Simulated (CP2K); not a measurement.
# BSiH3S (SMILES B1[SiH2]S1) at AM1

What is the energy difference between two shapes of BSiH3S at AM1? 

The calculation is run with CP2K 2026.2.

1 further run of the same task is left out (set aside as unsound or not needed).

**1. The structure to begin with**

BSiH3S: 6 atoms, total charge 0, spin state singlet. SMILES: `B1[SiH2]S1`. Geometry: relaxed at GFN2-xTB.

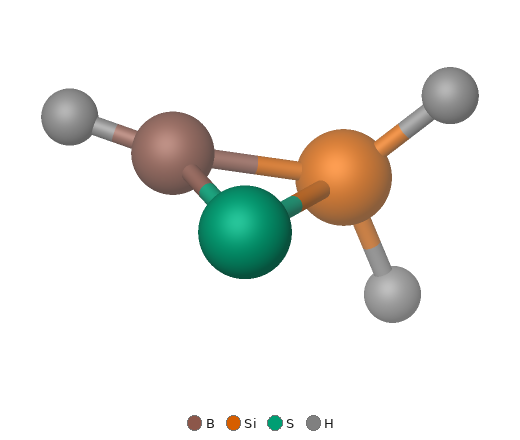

Viewed from a chosen angle; boron brown, silicon orange, sulfur teal, hydrogen grey.

**2. A single-point energy at AM1**

gas.inp

```
&GLOBAL
   PROJECT gas
   RUN_TYPE ENERGY
   PRINT_LEVEL MEDIUM
&END GLOBAL

&FORCE_EVAL
   METHOD Quickstep
   &DFT
      CHARGE 0
      MULTIPLICITY 1
      &QS
         METHOD AM1
         EPS_DEFAULT 1.0E-10
         &SE
            &COULOMB
               CUTOFF [angstrom] 50
               RC_RANGE [angstrom] 0
            &END COULOMB
            &EXCHANGE
               CUTOFF [angstrom] 50
               RC_RANGE [angstrom] 0
            &END EXCHANGE
         &END SE
      &END QS
      &POISSON
         PERIODIC NONE
         POISSON_SOLVER ANALYTIC
      &END POISSON
      &SCF
         SCF_GUESS ATOMIC
         EPS_SCF 1.0E-07
         MAX_SCF 30
         &OT ON
            MINIMIZER DIIS
            PRECONDITIONER FULL_SINGLE_INVERSE
         &END OT
         &OUTER_SCF
            EPS_SCF 1.0E-07
            MAX_SCF 5
         &END OUTER_SCF
      &END SCF
      &PRINT
         &MOMENTS
            PERIODIC F
            REFERENCE COM
            MAX_MOMENT 1
         &END MOMENTS
         &MO_CUBES
            NLUMO 1
            NHOMO -1
            WRITE_CUBE F
         &END MO_CUBES
         &HIRSHFELD OFF
         &END HIRSHFELD
      &END PRINT
   &END DFT
   &SUBSYS
      &CELL
         ABC [angstrom] 10.9 10.8 10.2
         PERIODIC NONE
      &END CELL
      &COORD
         B      4.954045     4.573835     4.482045
         Si     5.914915     6.171605     4.879195
         S      6.500355     3.999745     5.062305
         H      4.013945     4.004895     4.109885
         H      6.886055     6.800255     3.988985
         H      6.035905     6.760665     6.211015
      &END COORD
   &END SUBSYS
&END FORCE_EVAL
```

Launch:

```console
$ OMP_NUM_THREADS=1 cp2k.psmp gas.inp > gas.out
```

The program printed:

```text
CP2K| version string:                                       CP2K version 2026.2
[...]
 GLOBAL| Method name                                                        CP2K
[...]
 GLOBAL| Run type                                                         ENERGY
[...]
                             - Atoms:                                          6
[...]
                             - Spherical basis functions:                     15
[...]
 Number of electrons:                                                         16
[...]
     1 OT DIIS     0.80E-01    0.0     0.25879387       -12.0403745850 -1.20E+01
[...]
     3 OT DIIS     0.80E-01    0.0     0.00000007       -14.2358222814 -8.72E-13
  *** SCF run converged in     3 steps ***
  Core-core repulsion energy [eV]:                            561.48166534803534
  Core Hamiltonian energy [eV]:                              -587.89292098030035
  Two-electron integral energy [eV]:                         -721.93033796259635
  Electronic energy [eV]:                                    -948.85808996159858
  Total energy [eV]:                                         -387.37642461356324
  Atomic reference energy [eV]:                               388.88266979874714
  Heat of formation [kcal/mol]:                                34.73484189153642
[...]
 SE_DIPOLE| Moment [Debye]          1.39458441      -1.72740730       0.49897748
 SE_DIPOLE| Derivative [a.u.]       0.00000000       0.00000000       0.00000000
 *** WARNING in qs_scf_post_se.F:140 :: Printing of MO cube files not ***
 *** implemented for Semi-Empirical method.                           ***
 ENERGY| Total FORCE_EVAL ( QS ) energy [hartree]            -14.235822281424653
[...]
```

Run time: 1.1 s. Hardware: 1 thread of Arm Neoverse N1, shared host; peak memory 0.13 GiB.

**3. The distorted shape, same level**

gas.inp

```
&GLOBAL
  PROJECT_NAME gas
  RUN_TYPE ENERGY
  PRINT_LEVEL MEDIUM
&END GLOBAL
&FORCE_EVAL
  METHOD QUICKSTEP
  &DFT
    &QS
      METHOD AM1
      EPS_DEFAULT 1.0E-10
      &SE
        &COULOMB
          CUTOFF [angstrom] 50
          RC_RANGE [angstrom] 0
        &END COULOMB
        &EXCHANGE
          CUTOFF [angstrom] 50
          RC_RANGE [angstrom] 0
        &END EXCHANGE
      &END SE
    &END QS
    &POISSON
      PERIODIC NONE
      POISSON_SOLVER ANALYTIC
    &END POISSON
    &SCF
      SCF_GUESS ATOMIC
      EPS_SCF 1.0E-07
      MAX_SCF 30
      &OT
        MINIMIZER DIIS
        PRECONDITIONER FULL_SINGLE_INVERSE
      &END OT
      &OUTER_SCF
        EPS_SCF 1.0E-07
        MAX_SCF 5
      &END OUTER_SCF
    &END SCF
    &PRINT
      &MOMENTS
        PERIODIC F
        REFERENCE COM
        MAX_MOMENT 1
      &END MOMENTS
      &MO_CUBES
        NLUMO 1
        NHOMO -1
        WRITE_CUBE F
      &END MO_CUBES
      &HIRSHFELD OFF
      &END HIRSHFELD
    &END PRINT
  &END DFT
  &SUBSYS
    &CELL
      ABC 10.8 10.9 10.1
      PERIODIC NONE
    &END CELL
    &COORD
      B      4.944304     4.604650     4.470460
      Si     5.920003     6.203037     4.804635
      S      6.503278     4.066594     4.944264
      H      3.998050     4.011799     4.136445
      H      6.801950     6.888202     4.009018
      H      5.971900     6.774248     6.090982
    &END COORD
  &END SUBSYS
&END FORCE_EVAL
```

Launch:

```console
$ OMP_NUM_THREADS=1 cp2k.psmp -i gas.inp -o gas.out
```

The program printed:

```text
CP2K| version string:                                       CP2K version 2026.2
[...]
 GLOBAL| Method name                                                        CP2K
[...]
 GLOBAL| Run type                                                         ENERGY
[...]
                             - Atoms:                                          6
[...]
                             - Spherical basis functions:                     15
[...]
 Number of electrons:                                                         16
[...]
     1 OT DIIS     0.80E-01    0.0     0.26158846       -12.0172747775 -1.20E+01
[...]
    29 OT DIIS     0.80E-01    0.0     0.00000008       -14.2314351858 -9.09E-13
  *** SCF run converged in    29 steps ***
  Core-core repulsion energy [eV]:                            569.18565378459095
  Core Hamiltonian energy [eV]:                              -586.91927855873701
  Two-electron integral energy [eV]:                         -739.04684179467642
  Electronic energy [eV]:                                    -956.44269945607527
  Total energy [eV]:                                         -387.25704567148426
  Atomic reference energy [eV]:                               388.88266979874714
  Heat of formation [kcal/mol]:                                37.48778591358511
[...]
 SE_DIPOLE| Moment [Debye]          1.24122217      -1.56653924       0.42258365
 SE_DIPOLE| Derivative [a.u.]       0.00000000       0.00000000       0.00000000
 *** WARNING in qs_scf_post_se.F:140 :: Printing of MO cube files not ***
 *** implemented for Semi-Empirical method.                           ***
 ENERGY| Total FORCE_EVAL ( QS ) energy [hartree]            -14.231435185835974
[...]
```

Run time: 1.1 s. Hardware: 1 thread of Arm Neoverse N1, shared host; peak memory 0.14 GiB.

**4. Results**

At AM1:

| quantity | value |
| --- | --- |
| first shape: total energy | -14.23582 Eh |
| first shape: dipole moment | 2.28 D |
| first shape: heat of formation | 34.7 kcal/mol |
| distorted shape: total energy | -14.23144 Eh |
| distorted shape: dipole moment | 2.04 D |
| distorted shape: heat of formation | 37.5 kcal/mol |
| energy change with the atoms displaced | 0.119 eV |

In words: With the atoms displaced the energy rises by 0.12 eV (11.5 kJ/mol). The first shape isn't relaxed at this level, so the change isn't measured from a minimum.
